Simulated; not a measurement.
# Geometry relaxation, with input and output: TiPNH₅ClF₂ (part 1 of 2)

TiPNH₅ClF₂, computed with RKS BHLYP-D4/def2-SVP.

The input holds or restrains some coordinates. It belongs to a series of runs on one base structure; here: pulled along the bonds that form and break, towards end B. Figures and captions count atoms from 1; the log counts them from 0 in places.

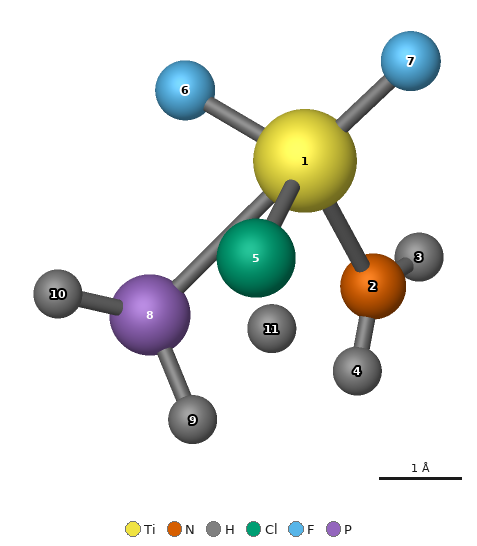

**Figure 1.** The structure as given in the input (ball-and-stick view, seen at a tilt; atoms are numbered from 1 in the order of the input). Sticks mark near contacts. Bond lengths as drawn: Cl–Ti 2.37 Å, F–Ti 1.83 Å, H–N 1.06 Å, H–P 1.42 Å, N–Ti 2.41 Å and P–Ti 2.72 Å.

### Input file
```yaml
crystal:
  periodic: [false, false, false]
  atoms:
    - { symbol: Ti, position_ang: [0.0, 0.0, 0.0] }
    - { symbol: "N", position_ang: [0.0, 0.0, 2.41] }
    - { symbol: H, position_ang: [-0.877, -0.2713, 2.94] }
    - { symbol: H, position_ang: [0.877, 0.2713, 2.94] }
    - { symbol: Cl, position_ang: [2.2349, 0.0, -0.7892] }
    - { symbol: F, position_ang: [-0.8619, 1.4933, -0.6094] }
    - { symbol: F, position_ang: [-0.8619, -1.4933, -0.6094] }
    - { symbol: P, position_ang: [1.4265, 2.1513, 0.8577] }
    - { symbol: H, position_ang: [2.5188, 1.7101, 1.6506] }
    - { symbol: H, position_ang: [1.9168, 2.8723, -0.2631] }
    - { symbol: H, position_ang: [0.7425, 1.1198, 2.127] }
basis:
  gaussian: { orbitals: def2-SVP }
hamiltonian:
  xc: { name: BHLYP }
  dispersion: d4
relax:
  f_tol: 0.15
  max_steps: 25
  restrain:
    - { distance: [0, 7], at: 2.42, k: 30.0 }
    - { distance: [10, 1], at: 1.06, k: 30.0 }
    - { distance: [0, 1], at: 3.26, k: 30.0 }
    - { distance: [10, 7], at: 2.62, k: 30.0 }
```

Command:
```bash
dft run input.yaml --threads 4 --pin off --max-ram 5120MiB --backend cpu --events-out ev --progress --plain --runs-dir out
```

### Output
```
The last accepted step is kept in [file] (removed where the run ends without a failure and the disk answers)
Engine: dft, aarch64-unknown-linux-gnu
Functional definition: BHLYP
  parameter a = 0.5
  exchange = (1 - a)*b88_x + a*exact_x
  correlation = lyp_c
1462 factors; integrals over basis functions are off by at most 3.1e-4 eV
mean field evaluation 1: about -51898.6511 eV, gradient 7.3e1 eV
mean field evaluation 2: about -51505.6380 eV, gradient 4.2e2 eV
mean field evaluation 4: about -51906.7902 eV, gradient 4.7e1 eV
mean field evaluation 8: about -51912.3055 eV, gradient 8.2e-1 eV
mean field evaluation 16: about -51912.4229 eV, gradient 2.3e-2 eV
mean field evaluation 32: about -51912.4229 eV, gradient 5.6e-5 eV
mean field -51912.42287111 eV, -1907.7463530093 hartree, gradient 5.6e-5 eV, S^2 0.000000; 0 other end points of the search recorded, 0 dependent functions left out
the calculation of the forces begins
reference -51912.42311549 eV, -1907.7463619902 hartree; 42, 42 occupied and 92, 92 virtual orbitals, 1462 factors
relax step   1: F+E_penalty+E_count = -51912.85841092 eV  Δ(F+E_penalty+E_count) = +0.000e0 eV  max|allowed force component| = 4.425e0 eV/Å  E_restraint = 24.42331989 eV  max|allowed force component, restraints' pulls added| = 2.254e1 eV/Å  Δτ_max = 0.0000 Å  (53 SCF iters, accepted)
  distance Ti 0 - P 7 = 2.7200 Å
  distance H 10 - N 1 = 1.3731 Å
  distance Ti 0 - N 1 = 2.4100 Å
  distance H 10 - P 7 = 1.7728 Å
these checks for a lower state are left out or cut short: starts, cluster_reference, orbital_swaps, neighbouring_geometries, increment
1462 factors; integrals over basis functions are off by at most 2.1e-4 eV
mean field -51912.76183945 eV, -1907.7588098659 hartree, gradient 2.7e-5 eV, S^2 0.000000; 0 other end points of the search recorded, 0 dependent functions left out
[... from here on the field's lines of each further geometry are left out, up to the last ...]
relax step   2: F+E_penalty+E_count = -51913.19071489 eV  Δ(F+E_penalty+E_count) = -3.323e-1 eV  max|allowed force component| = 5.291e0 eV/Å  E_restraint = 11.47905217 eV  max|allowed force component, restraints' pulls added| = 1.450e1 eV/Å  Δτ_max = 0.1948 Å  (66 SCF iters, accepted)
relax step   3: F+E_penalty+E_count = -51913.71530431 eV  Δ(F+E_penalty+E_count) = -5.246e-1 eV  max|allowed force component| = 4.948e0 eV/Å  E_restraint = 4.21742542 eV  max|allowed force component, restraints' pulls added| = 8.004e0 eV/Å  Δτ_max = 0.1947 Å  (59 SCF iters, accepted)
relax step   4: F+E_penalty+E_count = -51914.78568770 eV  Δ(F+E_penalty+E_count) = -1.070e0 eV  max|allowed force component| = 4.342e0 eV/Å  E_restraint = 0.98160012 eV  max|allowed force component, restraints' pulls added| = 4.511e0 eV/Å  Δτ_max = 0.1946 Å  (63 SCF iters, accepted)
relax step   5: F+E_penalty+E_count = -51916.05920478 eV  Δ(F+E_penalty+E_count) = -1.274e0 eV  max|allowed force component| = 3.183e0 eV/Å  E_restraint = 0.19470461 eV  max|allowed force component, restraints' pulls added| = 2.310e0 eV/Å  Δτ_max = 0.1947 Å  (51 SCF iters, accepted)
relax step   6: F+E_penalty+E_count = -51917.07423231 eV  Δ(F+E_penalty+E_count) = -1.015e0 eV  max|allowed force component| = 2.950e0 eV/Å  E_restraint = 0.04823399 eV  max|allowed force component, restraints' pulls added| = 2.745e0 eV/Å  Δτ_max = 0.1943 Å  (46 SCF iters, accepted)
relax step   7: F+E_penalty+E_count = -51917.68232848 eV  Δ(F+E_penalty+E_count) = -6.081e-1 eV  max|allowed force component| = 1.795e0 eV/Å  E_restraint = 0.03500735 eV  max|allowed force component, restraints' pulls added| = 1.173e0 eV/Å  Δτ_max = 0.1945 Å  (43 SCF iters, accepted)
relax step   8: F+E_penalty+E_count = -51918.01016833 eV  Δ(F+E_penalty+E_count) = -3.278e-1 eV  max|allowed force component| = 9.657e-1 eV/Å  E_restraint = 0.02214633 eV  max|allowed force component, restraints' pulls added| = 5.451e-1 eV/Å  Δτ_max = 0.1949 Å  (42 SCF iters, accepted)
relax step   9: F+E_penalty+E_count = -51918.15979727 eV  Δ(F+E_penalty+E_count) = -1.496e-1 eV  max|allowed force component| = 1.103e0 eV/Å  E_restraint = 0.01435726 eV  max|allowed force component, restraints' pulls added| = 4.184e-1 eV/Å  Δτ_max = 0.1642 Å  (41 SCF iters, accepted)
relax step  10: F+E_penalty+E_count = -51918.25042412 eV  Δ(F+E_penalty+E_count) = -9.063e-2 eV  max|allowed force component| = 9.302e-1 eV/Å  E_restraint = 0.01453351 eV  max|allowed force component, restraints' pulls added| = 5.358e-1 eV/Å  Δτ_max = 0.1976 Å  (42 SCF iters, accepted)
relax step  11: F+E_penalty+E_count = -51918.27661048 eV  Δ(F+E_penalty+E_count) = -2.619e-2 eV  max|allowed force component| = 1.021e0 eV/Å  E_restraint = 0.01218904 eV  max|allowed force component, restraints' pulls added| = 8.537e-1 eV/Å  Δτ_max = 0.1909 Å  (42 SCF iters, accepted)
relax step  12: F+E_penalty+E_count = -51918.28833116 eV  Δ(F+E_penalty+E_count) = -1.172e-2 eV  max|allowed force component| = 9.086e-1 eV/Å  E_restraint = 0.01311803 eV  max|allowed force component, restraints' pulls added| = 7.543e-1 eV/Å  Δτ_max = 0.1653 Å  (42 SCF iters, accepted)
relax step  13: F+E_penalty+E_count = -51918.32190512 eV  Δ(F+E_penalty+E_count) = -3.357e-2 eV  max|allowed force component| = 8.990e-1 eV/Å  E_restraint = 0.01323482 eV  max|allowed force component, restraints' pulls added| = 5.550e-1 eV/Å  Δτ_max = 0.1205 Å  (42 SCF iters, accepted)
relax step  14: F+E_penalty+E_count = -51918.36716540 eV  Δ(F+E_penalty+E_count) = -4.526e-2 eV  max|allowed force component| = 9.290e-1 eV/Å  E_restraint = 0.01384454 eV  max|allowed force component, restraints' pulls added| = 2.224e-1 eV/Å  Δτ_max = 0.1930 Å  (41 SCF iters, accepted)
relax step  15: F+E_penalty+E_count = -51918.40076806 eV  Δ(F+E_penalty+E_count) = -3.360e-2 eV  max|allowed force component| = 9.246e-1 eV/Å  E_restraint = 0.01413522 eV  max|allowed force component, restraints' pulls added| = 1.343e-1 eV/Å  Δτ_max = 0.1465 Å  (39 SCF iters, accepted)
relax step  16: F+E_penalty+E_count = -51918.42833042 eV  Δ(F+E_penalty+E_count) = -2.756e-2 eV  max|allowed force component| = 9.748e-1 eV/Å  E_restraint = 0.01486446 eV  max|allowed force component, restraints' pulls added| = 2.243e-1 eV/Å  Δτ_max = 0.1923 Å  (39 SCF iters, accepted)
relax step  17: F+E_penalty+E_count = -51918.44486223 eV  Δ(F+E_penalty+E_count) = -1.653e-2 eV  max|allowed force component| = 1.025e0 eV/Å  E_restraint = 0.01601603 eV  max|allowed force component, restraints' pulls added| = 3.971e-1 eV/Å  Δτ_max = 0.1940 Å  (41 SCF iters, accepted)
relax step  18: F+E_penalty+E_count = -51918.45400580 eV  Δ(F+E_penalty+E_count) = -9.144e-3 eV  max|allowed force component| = 1.042e0 eV/Å  E_restraint = 0.01463479 eV  max|allowed force component, restraints' pulls added| = 5.262e-1 eV/Å  Δτ_max = 0.1398 Å  (41 SCF iters, accepted)
relax step  19: F+E_penalty+E_count = -51918.46145463 eV  Δ(F+E_penalty+E_count) = -7.449e-3 eV  max|allowed force component| = 9.659e-1 eV/Å  E_restraint = 0.01574065 eV  max|allowed force component, restraints' pulls added| = 2.392e-1 eV/Å  Δτ_max = 0.1539 Å  (40 SCF iters, accepted)
relax step  20: F+E_penalty+E_count = -51918.47509365 eV  Δ(F+E_penalty+E_count) = -1.364e-2 eV  max|allowed force component| = 9.614e-1 eV/Å  E_restraint = 0.01777199 eV  max|allowed force component, restraints' pulls added| = 1.598e-1 eV/Å  Δτ_max = 0.0904 Å  (40 SCF iters, accepted)
the calculation of the forces begins
reference -51918.07184701 eV, -1907.9539490446 hartree; 42, 42 occupied and 92, 92 virtual orbitals, 1462 factors
relax step  21: F+E_penalty+E_count = -51918.47957705 eV  Δ(F+E_penalty+E_count) = -4.483e-3 eV  max|allowed force component| = 9.359e-1 eV/Å  E_restraint = 0.01831921 eV  max|allowed force component, restraints' pulls added| = 1.439e-1 eV/Å  Δτ_max = 0.0535 Å  (42 SCF iters, accepted)
  distance Ti 0 - P 7 = 2.4253 Å
  distance H 10 - N 1 = 1.0316 Å
  distance Ti 0 - N 1 = 3.2419 Å
  distance H 10 - P 7 = 2.6277 Å
1462 factors; integrals over basis functions are off by at most 6.3e-4 eV
mean field evaluation 192: about -51918.0716 eV, gradient 6.6e-2 eV
```

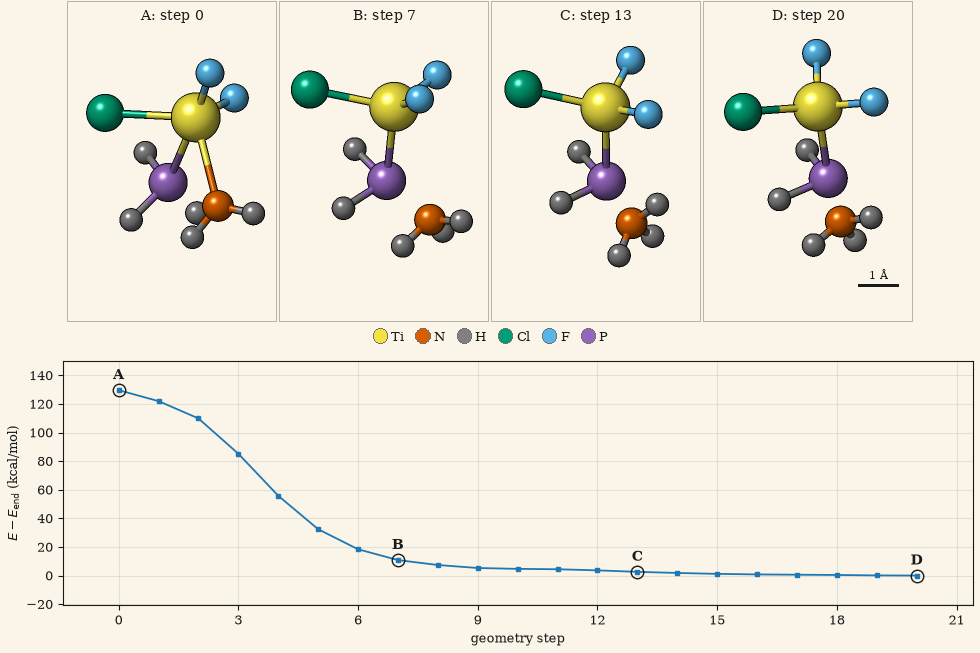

**Figure 2.** Frames of the restrained relaxation (ball-and-stick view, seen at a tilt) above the curves, on which the letters mark them (the first geometry is step 0 here and step 1 in the log).

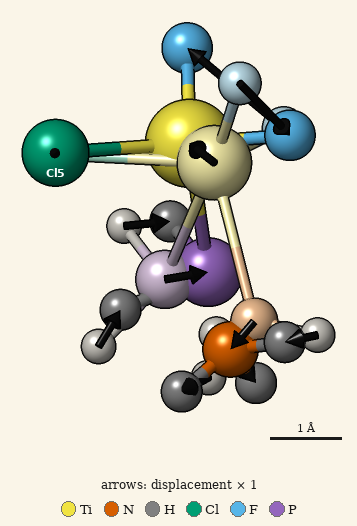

**Figure 3.** Start (faint) and end (solid) with the displacements as black arrows, at true length (ball-and-stick view, seen at a tilt). The two geometries are laid on each other by the best rigid fit. F6 moves most after the best rigid fit: 1.79 Å. By element the largest moves are F 1.79 Å, H 1.00 Å, Cl 1.00 Å, Ti 0.75 Å, P 0.64 Å, N 0.52 Å. Among the contacts that change: Ti1–N2 2.410 → 3.242 Å, N2–H11 1.373 → 1.032 Å, Ti1–P8 2.720 → 2.425 Å, Ti1–Cl5 2.370 → 2.187 Å. New bonds form: N2–H11 (1.37 → 1.03 Å). Bonds break: Ti1–N2 (2.41 → 3.24 Å). Among the angles that change: F7–Ti1–P8 176.5° → 108.7°, Cl5–Ti1–P8 67.1° → 111.4°, F6–Ti1–P8 72.9° → 101.4°. Over 20 geometry steps the energy falls by 129.6 kcal/mol. The largest force component goes from 4.4 to 0.94 eV/Å. (Atoms are counted from 1 in the order of the input.)

```
mean field -51918.07159682 eV, -1907.9539398504 hartree, gradient 3.0e-5 eV, S^2 0.000000; 1 other end points of the search recorded, 0 dependent functions left out
the calculation of the forces begins
reference -51918.07184701 eV, -1907.9539490446 hartree; 42, 42 occupied and 92, 92 virtual orbitals, 1462 factors
Total energy: -51918.47982723 eV, -1907.9689420412 hartree
Atom 0 at     0.313517     0.497939    -0.500604 Å, force    -0.159325    -0.207361     0.430905 eV/Å
Atom 1 at     0.439140    -0.066745     2.689273 Å, force    -0.052993     0.924070    -0.240064 eV/Å
Atom 2 at    -0.422012    -0.530798     2.941900 Å, force    -0.005951    -0.026670     0.003598 eV/Å
Atom 3 at     1.200851    -0.525816     3.168993 Å, force    -0.012481    -0.017901     0.001571 eV/Å
Atom 4 at     1.965487    -0.930249    -0.622071 Å, force     0.006105     0.001230     0.010550 eV/Å
Atom 5 at     0.109922     1.272251    -2.025098 Å, force     0.007758    -0.048131     0.068916 eV/Å
Atom 6 at    -1.223887    -0.127793    -0.012828 Å, force     0.113428     0.048115    -0.052076 eV/Å
Atom 7 at     0.873796     2.379333     0.923590 Å, force     0.066078     0.260438    -0.116172 eV/Å
Atom 8 at     2.135778     1.797867     1.197706 Å, force     0.019591     0.001033    -0.001409 eV/Å
Atom 9 at     1.342913     3.185788    -0.146306 Å, force     0.005285     0.001087     0.003754 eV/Å
Atom 10 at     0.380196     0.901723     3.039645 Å, force     0.012503    -0.935911    -0.109572 eV/Å
Dipole moment:     0.117224     0.009247     0.663020 e Å
```

### Trajectory as extended XYZ (Å, eV, eV/Å), 21 frames, from step=1 to step=21
```
11
Properties=species:S:1:pos:R:3:forces:R:3 step=1 energy=-51912.85841
Ti    0.0000    0.0000    0.0000    0.5827   2.3436   0.3107
N     0.0000    0.0000    2.4100    2.4653   1.2311  -2.2618
H    -0.8770   -0.2713    2.9400    1.8317   1.6794  -0.2658
H     0.8770    0.2713    2.9400   -1.2568  -2.8016   1.0118
Cl    2.2349    0.0000   -0.7892   -1.1332  -1.2191  -0.6196
F    -0.8619    1.4933   -0.6094    0.8986  -2.3883   0.5669
F    -0.8619   -1.4933   -0.6094    0.8917   1.2012   0.9310
P     1.4265    2.1513    0.8577   -0.7254   0.3479   1.6018
H     2.5188    1.7101    1.6506    0.7095   0.1854  -0.9386
H     1.9168    2.8723   -0.2631    0.1608  -0.4852   0.3523
H     0.7425    1.1198    2.1270   -4.4250  -0.0943  -0.6887
11
Properties=species:S:1:pos:R:3:forces:R:3 step=2 energy=-51913.19071
Ti    0.0527    0.0625   -0.1393    0.4158   0.9649   0.7416
N     0.0215    0.0187    2.5255    2.8351   1.9706  -4.2899
H    -0.8702   -0.2568    2.9548    0.9917   1.6710   0.5152
H     0.8868    0.2474    2.9759    0.7154  -3.3718   3.1230
Cl    2.2323   -0.0127   -0.8008   -0.4965  -1.1388  -1.0492
F    -0.8661    1.4916   -0.6144    0.2605  -1.2714  -0.3327
F    -0.8508   -1.4771   -0.5994    0.8926   1.2577   0.9195
P     1.4397    2.1703    0.7583   -1.6435  -0.4613   3.5708
H     2.5172    1.7165    1.6322    0.0905   0.3802  -1.3060
H     1.9275    2.8793   -0.2793    1.2291   0.3161  -1.1783
H     0.6251    1.0137    2.2407   -5.2906  -0.3170  -0.7141
11
Properties=species:S:1:pos:R:3:forces:R:3 step=3 energy=-51913.71530
Ti    0.1064    0.1306   -0.2677    0.1962  -1.1174   1.0456
N     0.0468    0.0353    2.6227    1.5338   0.6259  -3.9728
H    -0.8637   -0.2342    2.9694    0.6522   1.1698   0.8034
H     0.9170    0.1919    3.0408    1.6586  -3.5495   3.6886
Cl    2.2345   -0.0283   -0.8232    0.2159  -1.1098  -1.4152
F    -0.8733    1.4894   -0.6307   -0.5816   0.0540  -0.9982
F    -0.8347   -1.4541   -0.5844    1.0839   1.6946   0.9182
P     1.4315    2.1773    0.6749   -1.8186  -0.7319   4.9478
H     2.5101    1.7243    1.6079   -0.4294   0.5045  -1.6233
H     1.9546    2.8880   -0.3070    1.7311   0.6929  -1.9290
H     0.4866    0.9335    2.3515   -4.2421   1.7669  -1.4652
11
Properties=species:S:1:pos:R:3:forces:R:3 step=4 energy=-51914.78569
Ti    0.1736    0.2041   -0.3772   -0.4777  -2.1605   1.0532
N     0.0451    0.0130    2.7202    3.7648   1.4237  -3.2189
H    -0.8581   -0.2370    3.0126   -0.5844   0.1484   1.3705
H     0.9611    0.0798    3.1473   -0.4872  -2.8213   1.8852
Cl    2.2607   -0.0682   -0.8909    0.5923  -0.9563  -1.4556
F    -0.8954    1.4967   -0.6805   -0.7171   0.4619  -1.1598
F    -0.7938   -1.3935   -0.5512    1.2679   1.9532   0.7969
P     1.3996    2.1850    0.6250   -1.1079   0.0051   4.3424
H     2.4902    1.7408    1.5463   -0.6096   0.3898  -1.5001
H     2.0086    2.8876   -0.3549    1.2070   0.1638  -1.2587
H     0.3239    0.9452    2.4576   -2.8480   1.3922  -0.8552
```

Run time: the BHLYP-D4/def2-SVP relaxation behind this (11 atoms in its input) took 69 s of wall time on 4 threads of Arm Neoverse V2, with a peak memory of 0.4 GiB. The host was shared, so the time is rough. The program was a development build.
